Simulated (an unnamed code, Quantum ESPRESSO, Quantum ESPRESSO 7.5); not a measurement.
**1T-GeS2, 1 layer: simulated STM images**

Wanted: constant-height and constant-current maps of 1T-GeS2, 1 layer.

Method: plane-wave DFT, PBE, GBRV ultrasoft pseudopotentials (geometry and cross-check by the unnamed code with PAW datasets; geometry under PBE), in Quantum ESPRESSO 7.5.

## (1) Set-up

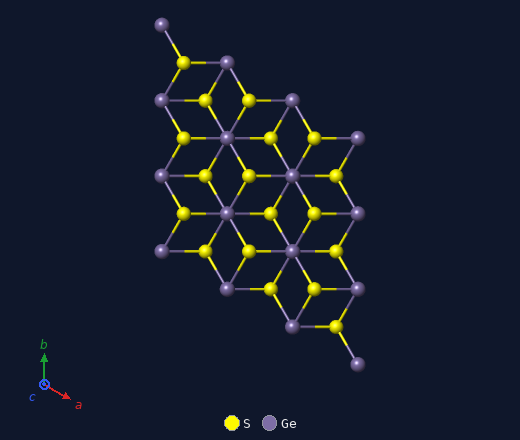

Start, viewed from above; sulfur yellow, germanium purple. 3×3×1 cells are drawn. Some periodic images of atoms are drawn too.

The cell holds 3 atoms: 2 S and 1 Ge. Cell: a = 3.450 Å, b = 3.450 Å, c = 17.789 Å, α = 90.0°, β = 90.0°, γ = 120.0°. It derives from GeS2. Vacuum lies along c.

This sheet is a model structure: its symmetry is held, and its stability is not tested here.

## (2) Geometry from the unnamed code

The geometry comes first, from a plane-wave PAW code, so that the later runs on this slab share one structure.

input.yaml

```yaml
crystal:
  lattice:
    - [3.45, 0.0, 0.0]
    - [-1.725, 2.9877876431, 0.0]
    - [0.0, 0.0, 17.788854382]
  atoms:
    - { symbol: S, position: [0.6666666667, 0.3333333333, 0.449719798] }
    - { symbol: Ge, position: [0.0, 0.0, 0.5] }
    - { symbol: S, position: [0.3333333333, 0.6666666667, 0.550280202] }
kpoints:
  mp_grid: { grid: [12, 12, 1] }
hamiltonian:
  xc: pbe
scf:
  occupations: { method: fermi_dirac, width: 0.05 }
  convergence: { dr2_threshold: 1.0e-08 }
relax:
  f_tol: 0.02
output:
  write_potential: true
  write_density: true
  volumetric_format: npy
```

On the command line:

```bash
$ dft run input.yaml --threads 2 --pin off --max-ram 4096MiB --backend cpu --events-out ev --progress --plain --runs-dir out
```

Numbers of over 12 decimals in the logs are rounded to 6 here.

The program printed:

```text
Engine: dft, aarch64-unknown-linux-gnu
Pseudopotentials: kind: paw
Pseudopotential: S, paw, valence charge 6, recommended cutoff 420 eV (normal), S.paw
Pseudopotential: Ge, paw, valence charge 14, recommended cutoff 420 eV (normal), Ge.paw
Functional definition: PBE
  parameter kappa = 0.804
  parameter beta = 0.066725
  exchange = pbe_x(kappa = kappa, mu = beta*pi^2/3)
  correlation = pbe_c(beta = beta)
Crystal: 3 atoms, lattice volume = 183.365 Å³
Basis set: ecut = 420 eV, 3551 PW (Γ), exchange–correlation on 48×48×240 points (8 copies of the dense FFT grid, shifted against one another)
Bands: 17, of which v1, the nominal top of the filled ones, is band 13 counted from 1 (12 counted from 0)
Symmetry: 12 space group operations
Space group: P-3m1 (ITA 164), of the structure as read, at distance tolerance 5.7e-5 Å
k-points: 19 of 144
Non-local potential: S, projectors of the file, l = 0: 2, l = 1: 2, l = 2: 2
Non-local potential: Ge, projectors of the file, l = 0: 2, l = 1: 2, l = 2: 3, l = 3: 1
PAW form: soft (Blöchl's): semilocal exchange-correlation on the pseudo side does not see the compensation charge
PAW one-centre angular grid: S, 110 points (default); XC on 64 Gauss nodes
PAW one-centre angular grid: Ge, 590 points (default); XC on 64 Gauss nodes
Initial density: superposition of atomic densities (neutral atoms: chi_scale 0, normalization atom), corrected by the library's trained network
Initial wavefunctions: pseudopotential atomic-orbital guess
Functional: x = pbe(κ = 0.804, μ = 0.219515), c = pbe(β = 0.066725)
SCF iter   1: F=—  HF=-6096.415071 eV  |F-HF|=—  |Δ(HF+E_count)|=         —  Δρ=2.93e-3  dr2=1.15e-2  ethr=1.77e-3  ⟨swp⟩=9.9  Hψ=2460  notcnv=0
preconditioner: auto → none  [insulator: Δε(μ)=1.251 eV  Ē_g=18.578 eV  σ=0.050 eV  W_gap=1.00  n_scr=10 (ndim 8)  ℏωp=14.0 eV  f_vac=0.694  D(μ)=0.00/eV (n_scr^D=0)  ε∞_Penn≈1.6]
SCF iter   2: F=—  HF=-6096.409881 eV  |F-HF|=—  |Δ(HF+E_count)|=   5.19e-3  Δρ=1.07e-3  dr2=1.51e-3  ethr=4.44e-5  ⟨swp⟩=2.6  Hψ=791  notcnv=0
SCF iter   3: F=—  HF=-6096.410671 eV  |F-HF|=—  |Δ(HF+E_count)|=   7.90e-4  Δρ=3.91e-4  dr2=4.77e-4  ethr=5.79e-6  ⟨swp⟩=2.7  Hψ=577  notcnv=0
SCF iter   4: F=—  HF=-6096.410843 eV  |F-HF|=—  |Δ(HF+E_count)|=   1.71e-4  Δρ=1.11e-4  dr2=1.29e-5  ethr=1.83e-6  ⟨swp⟩=2.4  Hψ=483  notcnv=0
SCF iter   5: F=—  HF=-6096.410921 eV  |F-HF|=—  |Δ(HF+E_count)|=   7.86e-5  Δρ=1.62e-5  dr2=4.86e-7  ethr=4.95e-8  ⟨swp⟩=3.3  Hψ=724  notcnv=0
SCF iter   6: F=—  HF=-6096.410896 eV  |F-HF|=—  |Δ(HF+E_count)|=   2.58e-5  Δρ=6.41e-6  dr2=3.67e-8  ethr=1.87e-9  ⟨swp⟩=2.2  Hψ=573  notcnv=0
SCF iter   7: F=-6096.410896 eV  HF=-6096.410896 eV  |F-HF|=6.92e-9  |Δ(HF+E_count)|=   5.13e-8  Δρ=1.08e-6  dr2=1.97e-9  ethr=3.85e-11  ⟨swp⟩=10.2  Hψ=2416  notcnv=0
SCF 1 converged in 7 iterations: F = -6096.410896 eV  dr2 = 1.97e-9
  greatest PAW one-centre occupation: 0.999 electrons in one spin orbital (limit 2), on the Ge atom at site 1 (counted from 0), in its partial waves of l = 2
relax step   1: F+E_penalty+E_count = -6096.41089553 eV  Δ(F+E_penalty+E_count) = +0.000e0 eV  max|allowed force component| = 6.326e0 eV/Å  Δτ_max = 0.0000 Å  (7 SCF iters, accepted)
Initial density: handed on by an earlier stage of this run
Initial wavefunctions: those handed on with the density
iter 1 solved again at ethr=7.20e-4 eV; its pass at ethr=3.10e-3 eV (dr2=1.87e-1 eV) is discarded
SCF iter   1: F=—  HF=-6098.493675 eV  |F-HF|=—  |Δ(HF+E_count)|=         —  Δρ=8.16e-3  dr2=1.80e-1  ethr=7.20e-4  ⟨swp⟩=1.0  Hψ=2164  notcnv=0
preconditioner: auto → none  [insulator: Δε(μ)=1.248 eV  Ē_g=18.146 eV  σ=0.050 eV  W_gap=1.00  n_scr=10 (ndim 8)  ℏωp=14.0 eV  f_vac=0.674  D(μ)=0.00/eV (n_scr^D=0)  ε∞_Penn≈1.6]
SCF iter   2: F=—  HF=-6098.466608 eV  |F-HF|=—  |Δ(HF+E_count)|=   2.71e-2  Δρ=4.02e-3  dr2=4.93e-2  ethr=6.91e-4  ⟨swp⟩=3.6  Hψ=627  notcnv=0
SCF iter   3: F=—  HF=-6098.453193 eV  |F-HF|=—  |Δ(HF+E_count)|=   1.34e-2  Δρ=2.40e-3  dr2=4.33e-3  ethr=1.90e-4  ⟨swp⟩=2.9  Hψ=629  notcnv=0
SCF iter   4: F=—  HF=-6098.453300 eV  |F-HF|=—  |Δ(HF+E_count)|=   1.06e-4  Δρ=2.49e-4  dr2=9.77e-5  ethr=1.67e-5  ⟨swp⟩=2.3  Hψ=465  notcnv=0
SCF iter   5: F=—  HF=-6098.453200 eV  |F-HF|=—  |Δ(HF+E_count)|=   1.00e-4  Δρ=7.90e-5  dr2=6.49e-6  ethr=3.76e-7  ⟨swp⟩=2.8  Hψ=602  notcnv=0
SCF iter   6: F=—  HF=-6098.453177 eV  |F-HF|=—  |Δ(HF+E_count)|=   2.30e-5  Δρ=4.23e-5  dr2=2.67e-6  ethr=2.50e-8  ⟨swp⟩=2.0  Hψ=570  notcnv=0
SCF iter   7: F=—  HF=-6098.453174 eV  |F-HF|=—  |Δ(HF+E_count)|=   2.65e-6  Δρ=1.58e-5  dr2=4.48e-7  ethr=1.03e-8  ⟨swp⟩=2.1  Hψ=536  notcnv=0
SCF iter   8: F=-6098.453174 eV  HF=-6098.453174 eV  |F-HF|=4.42e-9  |Δ(HF+E_count)|=   4.63e-7  Δρ=1.05e-6  dr2=4.07e-9  ethr=3.85e-11  ⟨swp⟩=9.6  Hψ=2747  notcnv=0
SCF 2 converged in 8 iterations: F = -6098.453174 eV  dr2 = 4.07e-9
relax step   2: F+E_penalty+E_count = -6098.45317371 eV  Δ(F+E_penalty+E_count) = -2.042e0 eV  max|allowed force component| = 4.086e0 eV/Å  Δτ_max = 0.1950 Å  (8 SCF iters, accepted)
iter 1 solved again at ethr=4.64e-4 eV; its pass at ethr=3.10e-3 eV (dr2=1.21e-1 eV) is discarded
SCF iter   1: F=—  HF=-6099.569235 eV  |F-HF|=—  |Δ(HF+E_count)|=         —  Δρ=7.43e-3  dr2=1.00e-1  ethr=4.64e-4  ⟨swp⟩=1.0  Hψ=1892  notcnv=0
preconditioner: auto → none  [insulator: Δε(μ)=1.088 eV  Ē_g=10.529 eV  σ=0.050 eV  W_gap=1.00  n_scr=10 (ndim 8)  ℏωp=11.0 eV  f_vac=0.654  D(μ)=0.00/eV (n_scr^D=0)  ε∞_Penn≈2.1]
SCF iter   2: F=—  HF=-6099.553436 eV  |F-HF|=—  |Δ(HF+E_count)|=   1.58e-2  Δρ=3.43e-3  dr2=2.79e-2  ethr=3.86e-4  ⟨swp⟩=3.2  Hψ=588  notcnv=0
SCF iter   3: F=—  HF=-6099.548446 eV  |F-HF|=—  |Δ(HF+E_count)|=   4.99e-3  Δρ=2.06e-3  dr2=6.51e-3  ethr=1.07e-4  ⟨swp⟩=2.7  Hψ=530  notcnv=0
SCF iter   4: F=—  HF=-6099.547768 eV  |F-HF|=—  |Δ(HF+E_count)|=   6.78e-4  Δρ=8.38e-4  dr2=1.07e-3  ethr=2.50e-5  ⟨swp⟩=1.4  Hψ=387  notcnv=0
SCF iter   5: F=—  HF=-6099.547671 eV  |F-HF|=—  |Δ(HF+E_count)|=   9.74e-5  Δρ=1.83e-4  dr2=3.40e-5  ethr=4.10e-6  ⟨swp⟩=2.2  Hψ=427  notcnv=0
SCF iter   6: F=—  HF=-6099.547597 eV  |F-HF|=—  |Δ(HF+E_count)|=   7.36e-5  Δρ=2.61e-5  dr2=7.58e-7  ethr=1.31e-7  ⟨swp⟩=2.9  Hψ=650  notcnv=0
SCF iter   7: F=—  HF=-6099.547571 eV  |F-HF|=—  |Δ(HF+E_count)|=   2.60e-5  Δρ=6.68e-6  dr2=5.61e-8  ethr=2.92e-9  ⟨swp⟩=2.0  Hψ=565  notcnv=0
SCF iter   8: F=-6099.547571 eV  HF=-6099.547571 eV  |F-HF|=3.83e-9  |Δ(HF+E_count)|=   1.06e-8  Δρ=1.17e-6  dr2=4.99e-9  ethr=3.85e-11  ⟨swp⟩=10.1  Hψ=2243  notcnv=0
SCF 3 converged in 8 iterations: F = -6099.547571 eV  dr2 = 4.99e-9
relax step   3: F+E_penalty+E_count = -6099.54757107 eV  Δ(F+E_penalty+E_count) = -1.094e0 eV  max|allowed force component| = 1.481e0 eV/Å  Δτ_max = 0.1950 Å  (8 SCF iters, accepted)
[...]
relax step   4: F+E_penalty+E_count = -6099.70590612 eV  Δ(F+E_penalty+E_count) = -1.583e-1 eV  max|allowed force component| = 2.103e-1 eV/Å  Δτ_max = 0.1277 Å  (8 SCF iters, accepted)
SCF iter   1: F=—  HF=-6099.709824 eV  |F-HF|=—  |Δ(HF+E_count)|=         —  Δρ=6.68e-4  dr2=7.29e-4  ethr=2.66e-5  ⟨swp⟩=3.1  Hψ=919  notcnv=0
preconditioner: auto → none  [insulator: Δε(μ)=0.745 eV  Ē_g=10.163 eV  σ=0.050 eV  W_gap=1.00  n_scr=10 (ndim 8)  ℏωp=11.0 eV  f_vac=0.645  D(μ)=0.00/eV (n_scr^D=0)  ε∞_Penn≈2.2]
SCF iter   2: F=—  HF=-6099.709606 eV  |F-HF|=—  |Δ(HF+E_count)|=   2.18e-4  Δρ=2.63e-4  dr2=1.09e-4  ethr=2.80e-6  ⟨swp⟩=2.1  Hψ=594  notcnv=0
SCF iter   3: F=—  HF=-6099.709604 eV  |F-HF|=—  |Δ(HF+E_count)|=   2.22e-6  Δρ=1.30e-4  dr2=9.36e-5  ethr=4.20e-7  ⟨swp⟩=2.1  Hψ=463  notcnv=0
SCF iter   4: F=—  HF=-6099.709480 eV  |F-HF|=—  |Δ(HF+E_count)|=   1.24e-4  Δρ=3.79e-5  dr2=1.59e-6  ethr=3.60e-7  ⟨swp⟩=2.0  Hψ=416  notcnv=0
SCF iter   5: F=—  HF=-6099.709454 eV  |F-HF|=—  |Δ(HF+E_count)|=   2.59e-5  Δρ=1.35e-5  dr2=1.80e-7  ethr=6.13e-9  ⟨swp⟩=2.4  Hψ=551  notcnv=0
SCF iter   6: F=-6099.709454 eV  HF=-6099.709454 eV  |F-HF|=1.16e-10  |Δ(HF+E_count)|=   2.02e-8  Δρ=1.30e-6  dr2=1.56e-9  ethr=3.85e-11  ⟨swp⟩=8.1  Hψ=2409  notcnv=0
SCF 5 converged in 6 iterations: F = -6099.709454 eV  dr2 = 1.56e-9
relax step   5: F+E_penalty+E_count = -6099.70945418 eV  Δ(F+E_penalty+E_count) = -3.548e-3 eV  max|allowed force component| = 6.353e-3 eV/Å  Δτ_max = 0.0173 Å  (6 SCF iters, accepted)
NSCF: frozen V_eff on 19 k-points
the band table was solved once a step of the walk had ended and its energy, with any forces and stress, was formed, with the checks that follow a solve (2100 applications of the Hamiltonian). They found nothing against the state; the energy, forces and stress were not computed again (output.eigenvalues in the input reference)
SCF converged after 6 iterations
Free energy (F): -6099.709454 eV
Harris-Foulkes:  -6099.709454 eV  (|F-HF|=1.16e-10)
Internal energy: -6099.709416 eV  (E = F + TS)
E sigma→0 (E₀):  -6099.709435 eV
Entropy (-TS):   -0.000038 eV (-0.013 meV/atom)
Fermi energy:    -1.906621 eV
--- Per-component energies (eV) ---
  E_band       = -388.536731
  E_kinetic    = 323.673345
  E_local      = -13592.637023  (includes V_loc(G=0)·N_el)
  E_nonlocal   = 478.304344
  E_hartree    = 6483.716044
  E_xc         = -268.440783
  E_vxc        = -237.861006  (∫ρ·V_xc dr)
  E_paw        = -3223.286951  (= ΣΔE_a)
  E_vpaw       = -327.447756  (= ΣTr[D̂ρ^β])
  E_aug_tail   = 0.000325  (compensation charges beyond the density's cutoff)
  E_ewald      = 3698.961283
  E_smearing   = -0.000038  (= −TS)
  E_closure    = -0.000000  (closes the sum)
  Σ components = -6099.709454   (vs F -6099.709454, Δ=0.00e0)
--- Forces (eV/Å), atoms counted from 1 ---
  atom   1  S      0.00000000    -0.00000000    -0.00635292
  atom   2  Ge     0.00000000     0.00000000     0.00000000
  atom   3  S      0.00000000     0.00000000     0.00635292
  max |Σ_I F_I| component: 1.73e-18 eV/Å
--- Band table (eV; the first three rows and the last of 19) ---
  k-point 0: bands = [... 9 lower, -2.8499, -2.8499, -2.4998, -2.4998, -0.0993, 1.6915, 2.5688, 2.5688]
  k-point 1: bands = [... 9 lower, -3.3861, -3.2006, -2.8316, -2.3473, 0.2765, 2.0822, 2.6055, 2.7612]
  k-point 2: bands = [... 9 lower, -3.7474, -3.6794, -3.2855, -2.3079, 0.3285, 2.3855, 3.2297, 3.4448]
  k-point 18: bands = [... 9 lower, -6.5788, -6.2023, -3.2108, -3.2108, -0.1747, 3.8357, 3.8357, 4.9451]
--- Relaxed structure (5 steps of the walk, 5 accepted, 0 SCFs on fresh bases) ---
  F+E_penalty+E_count = -6099.70945418 eV   max|allowed force component| = 6.353e-3 eV/Å
  atoms:
    - { symbol: S, position: [0.666667, 0.333333, 0.421590] }
    - { symbol: Ge, position: [0, 0, 0.5] }
    - { symbol: S, position: [0.333333, 0.666667, 0.578410] }
```

Run time: 6.4 s. Hardware: 2 threads of Arm Neoverse V2, shared host; peak memory 0.42 GiB.

Step by step:

| step | energy less that of the first step (eV) | largest force component (eV/Å) |
| --- | --- | --- |
| 1 | 0.0000 | 6.3259 |
| 2 | -2.0423 | 4.0860 |
| 3 | -3.1367 | 1.4810 |
| 4 | -3.2950 | 0.2103 |
| 5 | -3.2986 | 0.0064 |

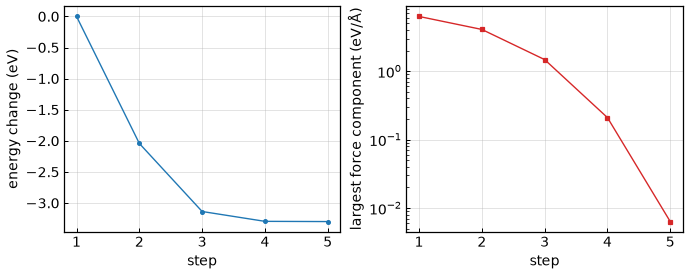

Energy and largest force along the relaxation.

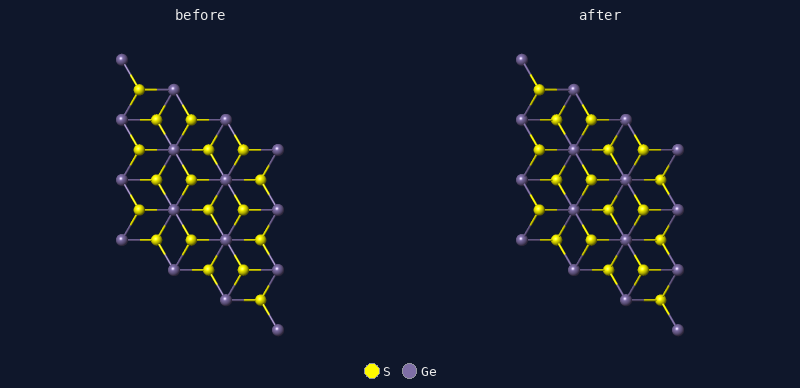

The structure before and after the relaxation, drawn at the same scale.

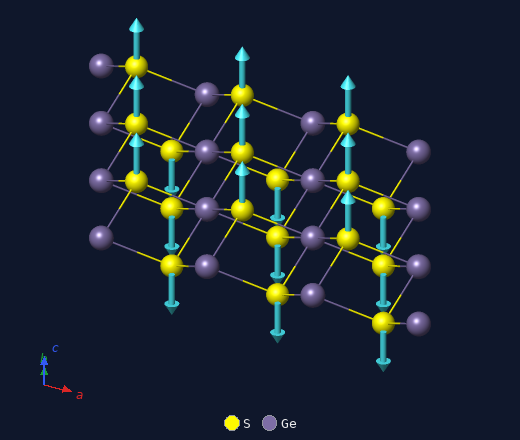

Displacements in the relaxation, exaggerated; the longest in the cell stands for 0.50 Å. 3×3×1 cells are drawn. Some periodic images of atoms are drawn too.

The atoms that moved most (Å):

| atom | dx | dy | dz | length |
| --- | --- | --- | --- | --- |
| S3 | 0.000 | 0.000 | 0.500 | 0.500 |
| S1 | 0.000 | 0.000 | -0.500 | 0.500 |

The relaxed structure:

```xyz
3
Lattice="3.4500 0.0000 0.0000 -1.7250 2.9878 0.0000 0.0000 0.0000 17.7889" Properties=species:S:1:pos:R:3
S     1.7250    0.9959    7.4996
Ge    0.0000    0.0000    8.8944
S     0.0000    1.9919   10.2893
```

The relaxation lowers the energy by 1100 meV an atom.

Numbers from this step:

```
free energy         : -6099.7095 eV
Fermi energy        : -1.907 eV
gap by band count   : 0.7477 eV
symmetry operations : 12
```

[end of part 1 of 4]

[Logs are printed without paths, hosts, clocks, repeated set-up lines and the standing remarks that a program may print on its own settings, such as how far it seeks lower states.]

[Hosts, paths, dates, database ids (printed as entryN), source tags and the programs' standing remarks are cut or masked in the printed files.]

[Maps of the electrostatic potential energy from the unnamed code leave out the sawtooth potential of an applied field or a dipole correction, so their vacuum need not be flat; planar profiles and work functions include it.]
